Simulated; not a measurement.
# Single-point calculation of C$_{4}$H$_{11}$Al

System: C$_{4}$H$_{11}$Al, multiplicity 2.
Method: RASSCF/def2-SVP, ROHF.

The geometry comes from this level: GFN2-xTB.

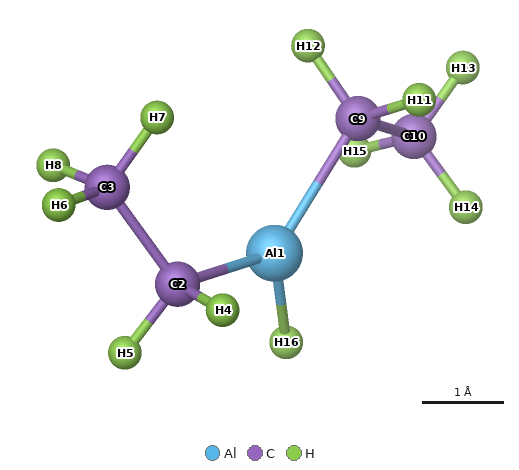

The structure as given in the input (ball-and-stick view, seen at a tilt; atoms are numbered from 1 in the order of the input). Sticks mark near contacts.

What the run reported:

| quantity | value |
| --- | --- |
| outcome | refused by the program |
| hardware | 1 thread of Intel Xeon @ 2.70GHz, 189 GiB of memory available, shared host |

What went wrong:

Some settings of this run were drawn to be unusual or wrong (multiplicity set to 2 (from 1)). The program refused the input: “a molecule whose nuclei and cores have a total charge of 48 cannot have a net charge of 0 together with 1 unpaired electrons”

Input file:
```yaml
crystal:
  periodic: [false, false, false]
  atoms:
    - symbol: Al
      position_ang: [-0.134440, -0.598240, -0.557360]
    - symbol: C
      position_ang: [1.692650, -1.183940, 0.024960]
    - symbol: C
      position_ang: [2.077720, -0.665140, 1.424340]
    - symbol: H
      position_ang: [2.477270, -0.866520, -0.680020]
    - symbol: H
      position_ang: [1.745690, -2.284830, 0.025160]
    - symbol: H
      position_ang: [3.095470, -0.951840, 1.691930]
    - symbol: H
      position_ang: [2.012070, 0.422630, 1.463170]
    - symbol: H
      position_ang: [1.402160, -1.064690, 2.180760]
    - symbol: C
      position_ang: [-1.005550, 1.189520, -0.297070]
    - symbol: C
      position_ang: [-2.427220, 1.065200, -0.875570]
    - symbol: H
      position_ang: [-0.485800, 2.015510, -0.804190]
    - symbol: H
      position_ang: [-1.073840, 1.505710, 0.754180]
    - symbol: H
      position_ang: [-2.983150, 1.999760, -0.795000]
    - symbol: H
      position_ang: [-2.385960, 0.779420, -1.928110]
    - symbol: H
      position_ang: [-2.984000, 0.287940, -0.350340]
    - symbol: H
      position_ang: [-1.023060, -1.650470, -1.276850]
basis:
  gaussian:
    orbitals: def2-SVP
magnetization:
  spin_polarized: false
  initial_magnetization: 1
correlation:
  active_space: {ras: {orbitals: [0, 2, 3], electrons: 2, max_holes: 2, max_particles: 2}, states: [{multiplicity: 1, weights: [2, 1, 1]}, {multiplicity: 3, weights: [1]}], root: 1}
```

Command:
```bash
dft run input.yaml --threads 1 --pin off --max-ram 3480MiB --events-out events.jsonl --progress --plain --runs-dir runs
```

The program's output:
```
Error: a molecule whose nuclei and cores have a total charge of 48 cannot have a net charge of 0 together with 1 unpaired electrons
```

Time and hardware: the run behind this (16 atoms in its input) lasted 0.04 s of wall time on one thread of Intel Xeon at 2.7 GHz. The machine was shared, and the program was a development build.
